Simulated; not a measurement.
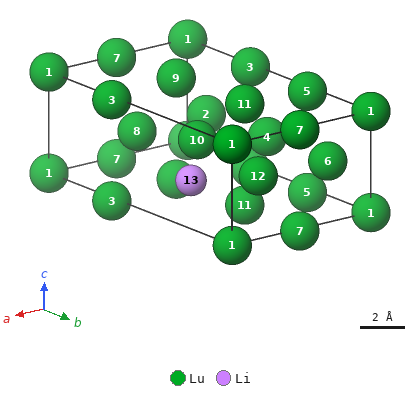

The starting structure (spheres-only view of the cell of the calculation, seen at an oblique angle; atoms are numbered from 1 in the order of the input). An atom can appear more than once, as a periodic image.

**LiLu₁₂: molecular dynamics (part 1 of 3)**

LiLu₁₂ (defect cell, 13 atoms in the cell), computed with DFT PBE, scalar-relativistic, plane waves, PAW, no spin polarisation.

It belongs to a series of runs on one base structure; here: dynamics from the start. Figures and captions count atoms from 1; the log counts them from 0 in places.

### Input
```yaml
crystal:
  lattice:
    - [7.02, 0.0, 0.0]
    - [-5.265, 9.119248, 0.0]
    - [0.0, 0.0, 5.56335]
  atoms:
    - { symbol: Lu, position: [-0.01664313, -0.01093939, -0.01771798] }
    - { symbol: Lu, position: [0.16352705, 0.22707412, 0.46681791] }
    - { symbol: Lu, position: [0.00300017, 0.34643681, -0.02940486] }
    - { symbol: Lu, position: [0.16995773, 0.56467444, 0.49160194] }
    - { symbol: Lu, position: [0.05215422, 0.69459157, -0.00635455] }
    - { symbol: Lu, position: [0.17633175, 0.89939323, 0.49016126] }
    - { symbol: Lu, position: [0.51807891, 0.00544376, -0.01355948] }
    - { symbol: Lu, position: [0.67049767, 0.23243816, 0.46915624] }
    - { symbol: Lu, position: [0.44962322, 0.27937897, -0.04264666] }
    - { symbol: Lu, position: [0.67026977, 0.56205181, 0.62130566] }
    - { symbol: Lu, position: [0.4913113, 0.68467612, 0.00501] }
    - { symbol: Lu, position: [0.66270043, 0.88813949, 0.49381779] }
    - { symbol: Li, position: [0.66354322, 0.52158359, 0.18743412] }
basis:
  ecutwfc: 420.0
kpoints:
  mp_grid: { grid: [3, 2, 3] }
hamiltonian:
  xc: pbe
scf:
  occupations: { method: fermi_dirac, width: 0.05 }
  lower_state_search: "off"
md:
  timestep: 1
  n_steps: 30
  ensemble: nve
  temperature: 2400.0
  initial_velocities: maxwell_boltzmann
  seed: 903979
```

Run as:
```bash
dft run input.yaml --threads 4 --pin off --max-ram 10240MiB --backend cpu --events-out ev --progress --plain --runs-dir out
```

### Output
```
Warning: md: disabling space-group detection — thermal motion breaks the input geometry's symmetry, so no spatial operation reduces the k-mesh or symmetrises the density; time reversal is kept, so that k and −k are solved as one point where they differ and the mesh holds both, and exact exchange and, on two spinor components, a DFT+U term hold to it where the run has them: on two components no moment then forms, and a state that bears one, which a typed moment (crystal.atoms[].spin; refused beside efield: under a hybrid functional) reaches, can lie lower, under hf by electronvolts; crystal.symmetry.detect: false (a key that needs symmetry detection or time reversal refuses this as the deck is read) with time_reversal: false beside it drops time reversal too
Engine: dft, x86_64-unknown-linux-gnu
Pseudopotentials: kind: paw
Pseudopotential: Lu, paw, valence charge 25, recommended cutoff 420 eV (normal), Lu.paw
Pseudopotential: Li, paw, valence charge 3, recommended cutoff 420 eV (normal), Li.paw
Functional definition: PBE
  parameter kappa = 0.804
  parameter beta = 0.06672455060314922
  exchange = pbe_x(kappa = kappa, mu = beta*pi^2/3)
  correlation = pbe_c(beta = beta)
Crystal: 13 atoms, lattice volume = 356.150 Å³
Basis set: ecut = 420 eV, 6945 PW (Γ), exchange–correlation on 96×144×80 points (8 copies of the dense FFT grid, shifted against one another)
Bands: 182, of which v1, the nominal top of the filled ones, is band 152 counted from 1 (151 counted from 0)
Symmetry: 1 space group operations
k-points: 10 of 18 (time reversal used)
Non-local potential: Lu, projectors of the file, l = 0: 3, l = 1: 2, l = 2: 2, l = 3: 3
Non-local potential: Li, projectors of the file, l = 0: 3, l = 1: 2, l = 2: 1
PAW form: soft (Blöchl's): semilocal exchange-correlation on the pseudo side does not see the compensation charge
PAW one-centre angular grid: Lu, 590 points (default); XC on 64 Gauss nodes
PAW one-centre angular grid: Li, 110 points (default); XC on 64 Gauss nodes
Initial density: superposition of atomic densities (neutral atoms: chi_scale 0, normalization atom), corrected by the library's trained network
Initial wavefunctions: pseudopotential atomic-orbital guess
Functional: x = pbe(κ = 0.804, μ = 0.2195149727645171), c = pbe(β = 0.06672455060314922)
SCF iter   1: F=—  HF=-176991.893599 eV  |F-HF|=—  |Δ(HF+E_count)|=         —  Δρ=4.39e-3  dr2=4.66e-1  ethr=1.77e-3  ⟨swp⟩=5.9  Hψ=6908  notcnv=0  defer=85
preconditioner: auto → Kerker (q_TF=auto, 2.656 Å⁻¹)  [metal: Δε(μ)=0.019 eV  Ē_g=12.115 eV  σ=0.050 eV  W_gap=0.09  n_scr=108 (ndim 8)  ℏωp=32.7 eV  f_vac=0.000  D(μ)=18.47/eV (n_scr^D=186)]
SCF iter   2: F=—  HF=-176991.822884 eV  |F-HF|=—  |Δ(HF+E_count)|=   7.07e-2  Δρ=2.62e-3  dr2=1.00e-1  ethr=1.54e-4  ⟨swp⟩=2.9  Hψ=3805  notcnv=0  defer=124
SCF iter   3: F=—  HF=-176991.819541 eV  |F-HF|=—  |Δ(HF+E_count)|=   3.34e-3  Δρ=1.74e-3  dr2=1.85e-2  ethr=3.30e-5  ⟨swp⟩=3.0  Hψ=4187  notcnv=0  defer=124
SCF iter   4: F=—  HF=-176991.809839 eV  |F-HF|=—  |Δ(HF+E_count)|=   9.70e-3  Δρ=7.42e-4  dr2=3.25e-3  ethr=6.12e-6  ⟨swp⟩=3.0  Hψ=4906  notcnv=0  defer=145
SCF iter   5: F=—  HF=-176991.809575 eV  |F-HF|=—  |Δ(HF+E_count)|=   2.64e-4  Δρ=2.53e-4  dr2=4.06e-4  ethr=1.07e-6  ⟨swp⟩=2.0  Hψ=3149  notcnv=0  defer=145
SCF iter   6: F=—  HF=-176991.809492 eV  |F-HF|=—  |Δ(HF+E_count)|=   8.28e-5  Δρ=1.91e-4  dr2=1.18e-4  ethr=1.34e-7  ⟨swp⟩=3.1  Hψ=4005  notcnv=0  defer=145
SCF iter   7: F=—  HF=-176991.809374 eV  |F-HF|=—  |Δ(HF+E_count)|=   1.18e-4  Δρ=8.08e-5  dr2=3.33e-5  ethr=3.89e-8  ⟨swp⟩=3.0  Hψ=4142  notcnv=0  defer=145
SCF iter   8: F=—  HF=-176991.809356 eV  |F-HF|=—  |Δ(HF+E_count)|=   1.78e-5  Δρ=2.48e-5  dr2=2.54e-6  ethr=1.10e-8  ⟨swp⟩=3.4  Hψ=4342  notcnv=0  defer=145
SCF iter   9: F=—  HF=-176991.809668 eV  |F-HF|=—  |Δ(HF+E_count)|=   3.12e-4  Δρ=2.56e-5  dr2=2.12e-6  ethr=8.39e-10  ⟨swp⟩=3.0  Hψ=4166  notcnv=0  defer=145
SCF iter  10: F=—  HF=-176991.809666 eV  |F-HF|=—  |Δ(HF+E_count)|=   2.03e-6  Δρ=7.68e-6  dr2=2.31e-7  ethr=6.99e-10  ⟨swp⟩=3.0  Hψ=3970  notcnv=0  defer=145
SCF iter  11: F=—  HF=-176991.809666 eV  |F-HF|=—  |Δ(HF+E_count)|=   1.10e-7  Δρ=3.02e-6  dr2=4.34e-8  ethr=7.64e-11  ⟨swp⟩=3.1  Hψ=4205  notcnv=0  defer=145
SCF iter  12: F=—  HF=-176991.809666 eV  |F-HF|=—  |Δ(HF+E_count)|=   1.86e-9  Δρ=1.31e-6  dr2=5.75e-9  ethr=4.29e-12  ⟨swp⟩=6.4  Hψ=9647  notcnv=0
SCF iter  13: F=—  HF=-176991.809666 eV  |F-HF|=—  |Δ(HF+E_count)|=   1.22e-9  Δρ=1.09e-6  dr2=4.14e-9  ethr=1.90e-12  ⟨swp⟩=6.9  Hψ=8973  notcnv=0
SCF iter  14: F=-176991.809666 eV  HF=-176991.809666 eV  |F-HF|=2.10e-9  |Δ(HF+E_count)|=   4.02e-9  Δρ=4.94e-7  dr2=8.86e-10  ethr=1.37e-12  ⟨swp⟩=6.0  Hψ=7982  notcnv=0
SCF 1 converged in 14 iterations: F = -176991.809666 eV  dr2 = 8.86e-10
  greatest PAW one-centre occupation: 1.000 electrons in one spin orbital (limit 2), on the Li atom at site 12 (counted from 0), in its partial waves of l = 0
md step     0: t =     0.00 fs  T =  2400.0 K  F+E_penalty+E_count = -176991.80966599 eV  E_kin = 3.722688 eV  conserved = -176988.08697802 eV  (14 SCF iters)
Initial density: handed on by an earlier stage of this run
Initial wavefunctions: those handed on with the density
iter 1 solved again at ethr=2.26e-6 eV; its pass at ethr=3.10e-3 eV (dr2=6.85e-3 eV) is discarded
SCF iter   1: F=—  HF=-176991.808043 eV  |F-HF|=—  |Δ(HF+E_count)|=         —  Δρ=5.36e-4  dr2=7.03e-3  ethr=2.26e-6  ⟨swp⟩=5.3  Hψ=9045  notcnv=0
preconditioner: auto → Kerker (q_TF=auto, 2.656 Å⁻¹)  [metal: Δε(μ)=0.026 eV  Ē_g=12.147 eV  σ=0.050 eV  W_gap=0.13  n_scr=108 (ndim 8)  ℏωp=32.7 eV  f_vac=0.000  D(μ)=19.40/eV (n_scr^D=192)]
SCF iter   2: F=—  HF=-176991.807505 eV  |F-HF|=—  |Δ(HF+E_count)|=   5.37e-4  Δρ=3.10e-4  dr2=1.99e-3  ethr=2.26e-6  ⟨swp⟩=1.0  Hψ=1820  notcnv=0
SCF iter   3: F=—  HF=-176991.807307 eV  |F-HF|=—  |Δ(HF+E_count)|=   1.98e-4  Δρ=9.92e-5  dr2=4.52e-5  ethr=6.56e-7  ⟨swp⟩=2.0  Hψ=2677  notcnv=0
SCF iter   4: F=—  HF=-176991.807299 eV  |F-HF|=—  |Δ(HF+E_count)|=   7.81e-6  Δρ=9.61e-5  dr2=5.42e-5  ethr=1.49e-8  ⟨swp⟩=3.0  Hψ=4670  notcnv=0
SCF iter   5: F=—  HF=-176991.807285 eV  |F-HF|=—  |Δ(HF+E_count)|=   1.40e-5  Δρ=3.68e-5  dr2=9.51e-6  ethr=1.49e-8  ⟨swp⟩=2.0  Hψ=2883  notcnv=0
SCF iter   6: F=—  HF=-176991.807587 eV  |F-HF|=—  |Δ(HF+E_count)|=   3.02e-4  Δρ=1.50e-5  dr2=1.68e-6  ethr=3.14e-9  ⟨swp⟩=2.0  Hψ=3325  notcnv=0
SCF iter   7: F=—  HF=-176991.807587 eV  |F-HF|=—  |Δ(HF+E_count)|=   9.09e-8  Δρ=1.05e-5  dr2=4.89e-7  ethr=5.55e-10  ⟨swp⟩=3.3  Hψ=4480  notcnv=0
SCF iter   8: F=—  HF=-176991.807587 eV  |F-HF|=—  |Δ(HF+E_count)|=   4.70e-7  Δρ=6.69e-6  dr2=1.37e-7  ethr=1.61e-10  ⟨swp⟩=3.0  Hψ=4068  notcnv=0
SCF iter   9: F=—  HF=-176991.807587 eV  |F-HF|=—  |Δ(HF+E_count)|=   4.01e-8  Δρ=1.62e-6  dr2=1.74e-8  ethr=4.53e-11  ⟨swp⟩=2.4  Hψ=3266  notcnv=0
SCF iter  10: F=-176991.807587 eV  HF=-176991.807587 eV  |F-HF|=3.55e-9  |Δ(HF+E_count)|=  4.95e-10  Δρ=7.01e-7  dr2=2.65e-9  ethr=4.29e-12  ⟨swp⟩=6.0  Hψ=9488  notcnv=0
SCF 2 converged in 10 iterations: F = -176991.807587 eV  dr2 = 2.65e-9
md step     1: t =     1.00 fs  T =  2398.7 K  F+E_penalty+E_count = -176991.80758676 eV  E_kin = 3.720611 eV  conserved = -176988.08697591 eV  (10 SCF iters)
[... from here on the SCF iterations and repeated set-up lines of each step are left out, up to the last step ...]
md step     2: t =     2.00 fs  T =  2395.0 K  F+E_penalty+E_count = -176991.80188667 eV  E_kin = 3.714915 eV  conserved = -176988.08697137 eV  (10 SCF iters)
md step     3: t =     3.00 fs  T =  2389.0 K  F+E_penalty+E_count = -176991.79264259 eV  E_kin = 3.705678 eV  conserved = -176988.08696430 eV  (11 SCF iters)
md step     4: t =     4.00 fs  T =  2380.9 K  F+E_penalty+E_count = -176991.77997081 eV  E_kin = 3.693016 eV  conserved = -176988.08695480 eV  (10 SCF iters)
md step     5: t =     5.00 fs  T =  2370.6 K  F+E_penalty+E_count = -176991.76402384 eV  E_kin = 3.677081 eV  conserved = -176988.08694316 eV  (4 SCF iters)
md step     6: t =     6.00 fs  T =  2358.3 K  F+E_penalty+E_count = -176991.74498616 eV  E_kin = 3.658056 eV  conserved = -176988.08692972 eV  (3 SCF iters)
md step     7: t =     7.00 fs  T =  2344.2 K  F+E_penalty+E_count = -176991.72306916 eV  E_kin = 3.636154 eV  conserved = -176988.08691493 eV  (3 SCF iters)
md step     8: t =     8.00 fs  T =  2328.4 K  F+E_penalty+E_count = -176991.69850498 eV  E_kin = 3.611606 eV  conserved = -176988.08689932 eV  (3 SCF iters)
md step     9: t =     9.00 fs  T =  2311.0 K  F+E_penalty+E_count = -176991.67153984 eV  E_kin = 3.584656 eV  conserved = -176988.08688353 eV  (3 SCF iters)
md step    10: t =    10.00 fs  T =  2292.3 K  F+E_penalty+E_count = -176991.64242672 eV  E_kin = 3.555559 eV  conserved = -176988.08686795 eV  (11 SCF iters)
md step    11: t =    11.00 fs  T =  2272.3 K  F+E_penalty+E_count = -176991.61141767 eV  E_kin = 3.524565 eV  conserved = -176988.08685284 eV  (3 SCF iters)
md step    12: t =    12.00 fs  T =  2251.2 K  F+E_penalty+E_count = -176991.57875617 eV  E_kin = 3.491917 eV  conserved = -176988.08683875 eV  (3 SCF iters)
md step    13: t =    13.00 fs  T =  2229.3 K  F+E_penalty+E_count = -176991.54466973 eV  E_kin = 3.457844 eV  conserved = -176988.08682618 eV  (3 SCF iters)
md step    14: t =    14.00 fs  T =  2206.5 K  F+E_penalty+E_count = -176991.50936307 eV  E_kin = 3.422548 eV  conserved = -176988.08681525 eV  (4 SCF iters)
md step    15: t =    15.00 fs  T =  2183.1 K  F+E_penalty+E_count = -176991.47301230 eV  E_kin = 3.386206 eV  conserved = -176988.08680648 eV  (2 SCF iters)
md step    16: t =    16.00 fs  T =  2159.1 K  F+E_penalty+E_count = -176991.43576041 eV  E_kin = 3.348960 eV  conserved = -176988.08680009 eV  (3 SCF iters)
md step    17: t =    17.00 fs  T =  2134.5 K  F+E_penalty+E_count = -176991.39771410 eV  E_kin = 3.310918 eV  conserved = -176988.08679583 eV  (2 SCF iters)
md step    18: t =    18.00 fs  T =  2109.5 K  F+E_penalty+E_count = -176991.35894238 eV  E_kin = 3.272148 eV  conserved = -176988.08679391 eV  (3 SCF iters)
md step    19: t =    19.00 fs  T =  2084.1 K  F+E_penalty+E_count = -176991.31947697 eV  E_kin = 3.232682 eV  conserved = -176988.08679452 eV  (3 SCF iters)
md step    20: t =    20.00 fs  T =  2058.2 K  F+E_penalty+E_count = -176991.27931429 eV  E_kin = 3.192517 eV  conserved = -176988.08679713 eV  (11 SCF iters)
md step    21: t =    21.00 fs  T =  2031.8 K  F+E_penalty+E_count = -176991.23841928 eV  E_kin = 3.151618 eV  conserved = -176988.08680119 eV  (3 SCF iters)
md step    22: t =    22.00 fs  T =  2005.0 K  F+E_penalty+E_count = -176991.19673045 eV  E_kin = 3.109924 eV  conserved = -176988.08680640 eV  (3 SCF iters)
md step    23: t =    23.00 fs  T =  1977.5 K  F+E_penalty+E_count = -176991.15416614 eV  E_kin = 3.067354 eV  conserved = -176988.08681246 eV  (3 SCF iters)
md step    24: t =    24.00 fs  T =  1949.4 K  F+E_penalty+E_count = -176991.11063145 eV  E_kin = 3.023812 eV  conserved = -176988.08681897 eV  (3 SCF iters)
md step    25: t =    25.00 fs  T =  1920.7 K  F+E_penalty+E_count = -176991.06602564 eV  E_kin = 2.979200 eV  conserved = -176988.08682559 eV  (3 SCF iters)
md step    26: t =    26.00 fs  T =  1891.2 K  F+E_penalty+E_count = -176991.02024937 eV  E_kin = 2.933418 eV  conserved = -176988.08683155 eV  (3 SCF iters)
md step    27: t =    27.00 fs  T =  1860.8 K  F+E_penalty+E_count = -176990.97321166 eV  E_kin = 2.886375 eV  conserved = -176988.08683632 eV  (3 SCF iters)
md step    28: t =    28.00 fs  T =  1829.6 K  F+E_penalty+E_count = -176990.92483604 eV  E_kin = 2.837996 eV  conserved = -176988.08683991 eV  (3 SCF iters)
SCF 30 converged in 2 iterations: F = -176990.875066 eV  dr2 = 6.68e-9
md step    29: t =    29.00 fs  T =  1797.6 K  F+E_penalty+E_count = -176990.87506578 eV  E_kin = 2.788224 eV  conserved = -176988.08684217 eV  (2 SCF iters)
iter 1 solved again at ethr=8.59e-7 eV; its pass at ethr=3.10e-3 eV (dr2=2.60e-3 eV) is discarded
SCF iter   1: F=—  HF=-176990.823932 eV  |F-HF|=—  |Δ(HF+E_count)|=         —  Δρ=4.10e-4  dr2=2.71e-3  ethr=8.59e-7  ⟨swp⟩=3.0  Hψ=9982  notcnv=0
preconditioner: auto → Kerker (q_TF=auto, 2.656 Å⁻¹)  [metal: Δε(μ)=0.024 eV  Ē_g=12.154 eV  σ=0.050 eV  W_gap=0.12  n_scr=108 (ndim 8)  ℏωp=32.7 eV  f_vac=0.000  D(μ)=18.57/eV (n_scr^D=186)]
SCF iter   2: F=—  HF=-176990.823669 eV  |F-HF|=—  |Δ(HF+E_count)|=   2.63e-4  Δρ=2.38e-4  dr2=8.43e-4  ethr=8.59e-7  ⟨swp⟩=1.0  Hψ=1820  notcnv=0
SCF iter   3: F=—  HF=-176990.823573 eV  |F-HF|=—  |Δ(HF+E_count)|=   9.62e-5  Δρ=9.24e-5  dr2=2.39e-5  ethr=2.78e-7  ⟨swp⟩=2.0  Hψ=3214  notcnv=0
SCF iter   4: F=—  HF=-176990.823881 eV  |F-HF|=—  |Δ(HF+E_count)|=   3.08e-4  Δρ=7.62e-5  dr2=2.57e-5  ethr=7.88e-9  ⟨swp⟩=3.0  Hψ=4637  notcnv=0
SCF iter   5: F=—  HF=-176990.823869 eV  |F-HF|=—  |Δ(HF+E_count)|=   1.20e-5  Δρ=2.20e-5  dr2=4.05e-6  ethr=7.88e-9  ⟨swp⟩=3.0  Hψ=3270  notcnv=0
SCF iter   6: F=—  HF=-176990.823868 eV  |F-HF|=—  |Δ(HF+E_count)|=   5.54e-7  Δρ=1.21e-5  dr2=8.91e-7  ethr=1.34e-9  ⟨swp⟩=2.1  Hψ=3341  notcnv=0
SCF iter   7: F=—  HF=-176990.823868 eV  |F-HF|=—  |Δ(HF+E_count)|=   1.99e-7  Δρ=8.78e-6  dr2=3.03e-7  ethr=2.94e-10  ⟨swp⟩=3.0  Hψ=4403  notcnv=0
SCF iter   8: F=—  HF=-176990.823868 eV  |F-HF|=—  |Δ(HF+E_count)|=   3.23e-7  Δρ=2.80e-6  dr2=3.09e-8  ethr=9.99e-11  ⟨swp⟩=3.0  Hψ=4021  notcnv=0
SCF iter   9: F=-176990.823868 eV  HF=-176990.823868 eV  |F-HF|=4.45e-9  |Δ(HF+E_count)|=   2.21e-9  Δρ=1.11e-6  dr2=5.74e-9  ethr=4.29e-12  ⟨swp⟩=6.6  Hψ=9590  notcnv=0
SCF 31 converged in 9 iterations: F = -176990.823868 eV  dr2 = 5.74e-9
md step    30: t =    30.00 fs  T =  1764.5 K  F+E_penalty+E_count = -176990.82386791 eV  E_kin = 2.737025 eV  conserved = -176988.08684297 eV  (9 SCF iters)
```

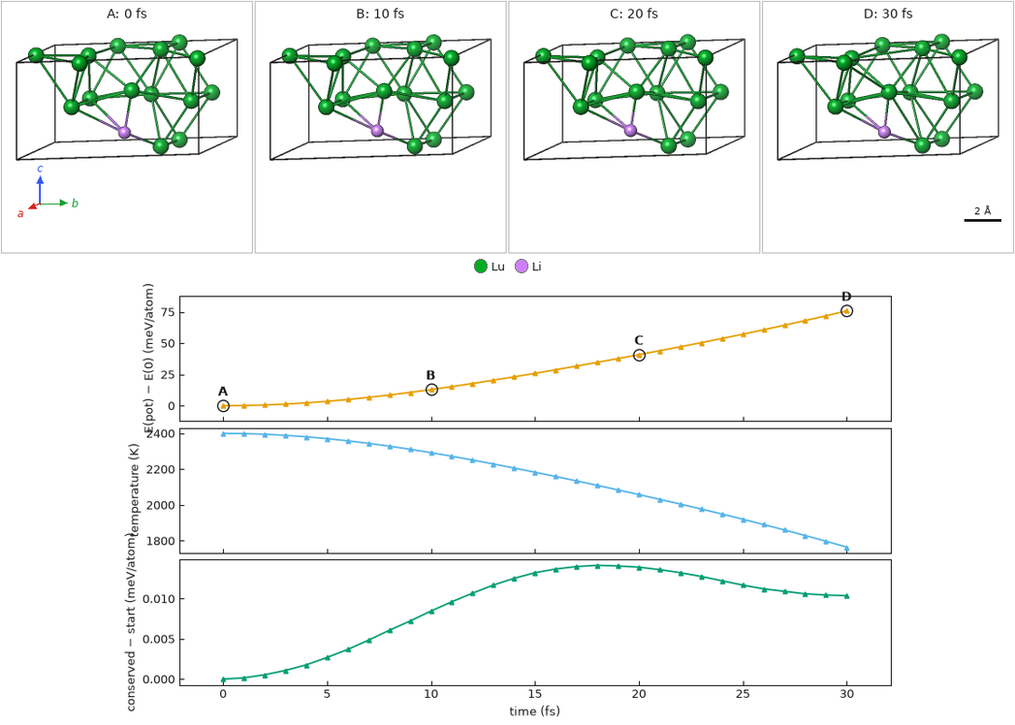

Frames of the molecular dynamics (ball-and-stick, simulation cell, seen slightly off an axis) above the curves, on which the letters mark them. The trajectory kept here has 31 frames over 30 fs. The temperature starts at 2400 K, ranges from 1765 to 2400 K and averages 1985 K over the second half. The potential energy ends 75.8 meV/atom above its first value. The conserved quantity stays within 0.014 meV/atom. With the common drift removed, the root-mean-square displacement is 0.17 Å.

```
SCF converged after 9 iterations
Free energy (F): -176990.823868 eV
Harris-Foulkes:  -176990.823868 eV  (|F-HF|=4.45e-9)
Internal energy: -176990.670940 eV  (E = F + TS)
E sigma→0 (E₀):  -176990.747404 eV
Entropy (-TS):   -0.152927 eV (-11.764 meV/atom)
Fermi energy:    13.523968 eV
--- Per-component energies (eV) ---
  E_band       = -146.329083
  E_kinetic    = 5048.275428
  E_local      = -81943.325375  (includes V_loc(G=0)·N_el)
  E_nonlocal   = 6888.174734
  E_hartree    = 34381.230146
  E_xc         = -2627.197067
  E_vxc        = -3110.990933  (∫ρ·V_xc dr)
  E_paw        = -88515.122956  (= ΣΔE_a)
  E_vpaw       = 4209.070894  (= ΣTr[D̂ρ^β])
  E_aug_tail   = 0.000441  (compensation charges beyond the density's cutoff)
  E_ewald      = -50222.706291
  E_smearing   = -0.152927  (= −TS)
  E_closure    = 0.000000  (closes the sum)
  Σ components = -176990.823868   (vs F -176990.823868, Δ=0.00e0)
```

Cost: the PBE dynamics run behind this (13 atoms in its input) took 15 min on 4 threads of AMD EPYC 7R43 (Zen 3), with a peak memory of 2 GiB. The host was shared with other jobs. The program was a development build.
